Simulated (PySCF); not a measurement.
# [VCl4]2− ([VCl4]2-): levels of theory compared

Wanted: a comparison of 6 runs (UHF/STO-3G, UHF/3-21G, UPBE0/def2-SVP, UB3LYP/6-31G*, UB3LYP/pcseg-2, UB2PLYP/def2-TZVP) of [VCl4]2− ([VCl4]2-). Input form: a Python script.

The calculation is run with PySCF 2.14.0.

2 further runs of the same task are left out: 2 set aside as unsound or not needed.

### Step 1. The system as given

The species is [VCl4]2− (5 atoms), meant as a quartet with charge -2. As SMILES, `[Cl][V-2]([Cl])([Cl])[Cl]`. The shape comes from GFN2-xTB, which is rough for such elements, and wasn't checked as a minimum.

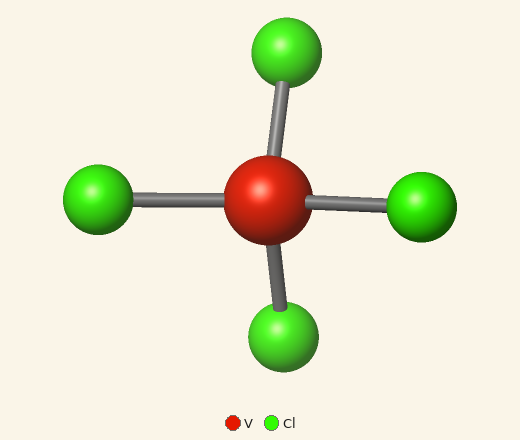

Viewed from a chosen angle; vanadium red, chlorine green.

### Step 2. Energy and gradient at UHF/STO-3G (run 1)

Contents of run.py:

```python
from pyscf import gto

mol = gto.M(
    atom=[
    ('V', (0.069030, -0.139370, -0.111880)),
    ('Cl', (0.215150, -0.347000, 2.115220)),
    ('Cl', (2.284940, 0.569050, -0.466430)),
    ('Cl', (-0.937700, 1.623950, -1.063640)),
    ('Cl', (-1.631420, -1.706630, -0.473270)),
],
    max_memory=1860,
    verbose=4,
    charge=-2,
    spin=3,
    basis='sto-3g',
)

calc0 = mol.UHF()
calc0.conv_tol = 1e-10
calc0.kernel()
if not calc0.converged:
    calc0 = calc0.newton().run(calc0.mo_coeff, calc0.mo_occ)

energy = calc0.e_tot
print(f'total energy: {energy:.8f} hartree')
grad = calc0.nuc_grad_method().kernel()
calc0.analyze()
```

On the command line:

```sh
$ OMP_NUM_THREADS=1 python run.py
```

The program printed:

```text
PySCF version 2.14.0

[... 40 lines left out ...]
WARN: HOMO -0.0650064804758468 >= LUMO -0.10107276756241
[... 152 lines left out ...]
Total Energy =                       -2751.534027318460176
[... 2 lines left out ...]
Two-electron Energy =                 1702.134344877110152
[... 5 lines left out ...]
MO #1   energy= -199.175412830742  | -199.175134116289  occ= 1 | 1
[... 3 lines left out ...]
MO #54  energy= 1.00404962482643   | 1.05647049926697   occ= 0 | 0
[... 79 lines left out ...]
WARN: System has nonzero charge -2; the dipole moment is origin-dependent.
Location of origin: [0. 0. 0.]

Dipole moment(X, Y, Z, Debye):  0.42971, -1.02778, -0.79492
```

It took 3.9 s on 1 thread of Arm Neoverse V2, shared host; peak memory 0.13 GiB.

### Step 3. Energy and gradient at UHF/3-21G (run 2)

Contents of calc.py:

```python
import pyscf.grad
from pyscf import gto, scf

mol = gto.M(
    atom='''
V        0.069030      -0.139370      -0.111880
Cl       0.215150      -0.347000       2.115220
Cl       2.284940       0.569050      -0.466430
Cl      -0.937700       1.623950      -1.063640
Cl      -1.631420      -1.706630      -0.473270
''',
    spin=3,
    basis='3-21g',
    max_memory=1860,
    charge=-2,
    verbose=3,
)

mf = scf.UHF(mol)
mf.conv_tol = 1e-10
mf.kernel()
if not mf.converged:
    mf = mf.newton().run(mf.mo_coeff, mf.mo_occ)

e_final = mf.e_tot
print('E(%s) = %.9f' % ('HF', e_final))
grad = mf.Gradients().kernel()
mf.analyze()
```

On the command line:

```sh
$ OMP_NUM_THREADS=1 python calc.py
```

The program printed:

```text
WARN: HOMO -0.0795420289829264 >= LUMO -0.104167563482533

converged SCF energy = -2767.80345537793  <S^2> = 3.7541657  2S+1 = 4.0020823
[... 12 lines left out ...]
MO #2   energy= -103.729679990623  | -103.729620289371  occ= 1 | 1
[... 2 lines left out ...]
MO #79  energy= 2.62977098589567   | 2.67543290916682   occ= 0 | 0
[... 18 lines left out ...]
WARN: System has nonzero charge -2; the dipole moment is origin-dependent.
Location of origin: [0. 0. 0.]

Dipole moment(X, Y, Z, Debye):  0.60232, -1.25761, -1.00063
```

It took 5.4 s on 1 thread of Arm Neoverse V2, shared host; peak memory 0.15 GiB.

### Step 4. Energy and forces at UPBE0/def2-SVP (run 3)

Contents of calc.py:

```python
# [VCl4]2-
from pyscf import gto, dft

mol = gto.M(
    atom=[
    ('V', (0.069030, -0.139370, -0.111880)),
    ('Cl', (0.215150, -0.347000, 2.115220)),
    ('Cl', (2.284940, 0.569050, -0.466430)),
    ('Cl', (-0.937700, 1.623950, -1.063640)),
    ('Cl', (-1.631420, -1.706630, -0.473270)),
],
    basis='def2-svp',
    max_memory=1860,
    spin=3,
    charge=-2,
    verbose=4,
)

mf = dft.UKS(mol)
mf.xc = 'pbe0'
mf.conv_tol = 1e-10
mf.grids.level = 5
mf.kernel()
if not mf.converged:
    mf = mf.newton().run(mf.mo_coeff, mf.mo_occ)

energy = mf.e_tot
print(f'total energy: {energy:.8f} hartree')
grad = mf.nuc_grad_method().kernel()
mf.analyze()
```

On the command line:

```sh
$ OMP_NUM_THREADS=1 python calc.py
```

The program printed:

```text
PySCF version 2.14.0

[... 59 lines left out ...]
WARN: HOMO 0.487684365995447 >= LUMO 0.319184609461786
[... 89 lines left out ...]
Total Energy =                       -2783.499241326808260
[... 2 lines left out ...]
Two-electron Energy =                 1701.229047577463007
[... 5 lines left out ...]
MO #1   energy= -196.679083920202  | -196.678680667839  occ= 1 | 1
[... 3 lines left out ...]
MO #103 energy= 2.77322309396317   | 2.82472885171564   occ= 0 | 0
[... 128 lines left out ...]
WARN: System has nonzero charge -2; the dipole moment is origin-dependent.
Location of origin: [0. 0. 0.]

Dipole moment(X, Y, Z, Debye):  0.23085, -0.58910, -0.44825
```

Wall time 82 s (1 thread of Arm Neoverse V2, shared host); peak memory 1 GiB.

Runs 4 to 5 aren't shown in full; the table further down has their settings and results.

### Step 5. The energy at UB2PLYP/def2-TZVP (run 6)

Contents of input.xyz:

```xyz
5
Cl4V
V      0.069030    -0.139370    -0.111880
Cl     0.215150    -0.347000     2.115220
Cl     2.284940     0.569050    -0.466430
Cl    -0.937700     1.623950    -1.063640
Cl    -1.631420    -1.706630    -0.473270
```

Contents of input.py:

```python
from pyscf import gto, dft, mp

molecule = gto.M(
    atom='input.xyz',
    charge=-2,
    max_memory=1860,
    verbose=3,
    spin=3,
    basis='def2-tzvp',
)

mf = dft.UKS(molecule, xc='0.53*HF + 0.47*B88, 0.73*LYP')
mf.grids.level = 5
mf.conv_tol = 1e-10
mf.kernel()
if not mf.converged:
    mf = mf.newton().run(mf.mo_coeff, mf.mo_occ)

pt = mp.MP2(mf, frozen=25).run()
e_tot = mf.e_tot + 0.27 * pt.e_corr
print('PT2 part  %.8f' % (0.27 * pt.e_corr))
print('Final energy', e_tot)
mf.analyze()
```

On the command line:

```sh
$ OMP_NUM_THREADS=1 python input.py
```

The program printed:

```text
WARN: HOMO -0.187084084388142 >= LUMO -0.197938467273514

converged SCF energy = -2784.0299554562  <S^2> = 3.7570929  2S+1 = 4.0035449
E(UMP2) = -2785.35964929858  E_corr = -1.32969384237619
E(SCS-UMP2) = -2785.29073949434  E_corr = -1.26078403813689
PT2 part  -0.35901734
Final energy -2784.388972793641
**** MO energy ****
                             alpha | beta                alpha | beta
MO #1   energy= -198.411758792667  | -198.411074325306  occ= 1 | 1
MO #2   energy= -102.525234953849  | -102.525063845744  occ= 1 | 1
MO #3   energy= -102.524234058938  | -102.524152428326  occ= 1 | 1
[... 189 lines of this table left out ...]
MO #193 energy= 25.6970208014187   | 25.6972110518979   occ= 0 | 0

To work with the spin densities directly, `use mulliken_meta_spin()` only printing them here.

 ** Mulliken spin pop alpha/beta on meta-lowdin orthogonal AOs **
 ** Mulliken Spin Density (per atom)  **
spin density of  0 V =      2.91327
spin density of  1 Cl =      0.01800
spin density of  2 Cl =      0.02500
spin density of  3 Cl =      0.01794
spin density of  4 Cl =      0.02579
 ** Mulliken pop alpha/beta on meta-lowdin orthogonal AOs **
 ** Mulliken atomic charges   ( Nelec_alpha | Nelec_beta ) **
charge of  0V =      1.02595  (    12.44366      9.53039 )
charge of  1Cl =     -0.73022  (     8.87411      8.85611 )
charge of  2Cl =     -0.78421  (     8.90460      8.87960 )
charge of  3Cl =     -0.73059  (     8.87427      8.85632 )
charge of  4Cl =     -0.78094  (     8.90336      8.87757 )

WARN: System has nonzero charge -2; the dipole moment is origin-dependent.
Location of origin: [0. 0. 0.]

Dipole moment(X, Y, Z, Debye):  0.27472, -0.66264, -0.50995
```

Wall time 4.6 min (1 thread of Arm Neoverse V2, shared host); peak memory 2.8 GiB.

### Step 6. The series

| run | level | integration grid | task | energy (Eh) | HOMO energy (eV) | LUMO energy (eV) | ⟨S²⟩ | wall time |
| --- | --- | --- | --- | --- | --- | --- | --- | --- |
| 1 | UHF/STO-3G | – | gradient | -2751.534027 | 5.35 | 18.79 | 3.755 | 3.9 s |
| 2 | UHF/3-21G | – | gradient | -2767.803455 | -1.19 | 8.74 | 3.754 | 5.4 s |
| 3 | UPBE0/def2-SVP | 5 | gradient | -2783.499241 | 4.86 | 8.02 | 3.759 | 82 s |
| 4 | UB3LYP/6-31G* (spherical functions) | 5 | gradient | -2784.950868 | 4.66 | 7.52 | 3.756 | 1.9 min |
| 5 | UB3LYP/pcseg-2 | 5 | gradient | -2785.250898 | 4.18 | 7.61 | 3.757 | 5.6 min |
| 6 | UB2PLYP/def2-TZVP | 5 | energy | -2784.388973 | 1.98 | 8.78 | 3.757 | 4.6 min |

### Step 7. What came out

| quantity | value |
| --- | --- |
| run 6: total energy | -2784.38897 Eh |
| run 6: HOMO energy (SCF part's orbitals) (highest over α and β) | 1.98 eV |
| run 6: LUMO energy (SCF part's orbitals) (lowest over α and β) | 8.78 eV |
| run 6: ⟨S²⟩ | 3.757 |

In words: Totals of different functionals can't be ranked against each other. In runs 1, 3, 4, 5, 6 the HOMO lies above zero, so the outermost electron may be held by the basis alone. In run 1 the basis is minimal, so the values are rough. All runs together took 14 min, the longest 5.6 min.
